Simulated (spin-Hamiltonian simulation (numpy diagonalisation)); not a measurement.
# EPR spectrum of a spin-3/2 vacancy

A spin Hamiltonian for a vacancy with spin 3/2, solved numerically at 9.6 GHz and averaged over a powder, gives this EPR spectrum. It is a simulation with set parameters, not a fit to a sample.

Parameters: spin S = 3/2; g = 2.0021; D = 12.3 MHz; A⊥(¹³C) = 28.2 MHz and A∥(¹³C) = 104 MHz for the 1.1 % of C atoms that are ¹³C; four neighbouring N atoms with an isotropic coupling of 12.2 MHz and a dipolar one of 1.70 MHz to ¹⁴N; line width 0.4 mT from peak to peak.

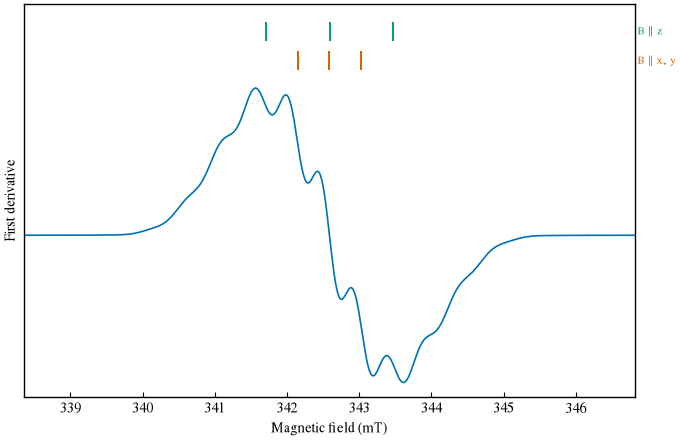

The marks above the curve show where single crystallites absorb with the field along the named axis, hyperfine splitting left out, without the splitting by neighbouring nuclei. Only 1.1 % of C atoms are ¹³C, so its hyperfine splitting of 1.0 to 3.7 mT leaves no more than faint satellites. Zero-field splitting gives three transitions instead of one. With the field along z they lie 341.7 to 343.5 mT, 0.9 mT apart; for this axis the step is 2|D|/(g μ_B), so |D| = 12.3 MHz.
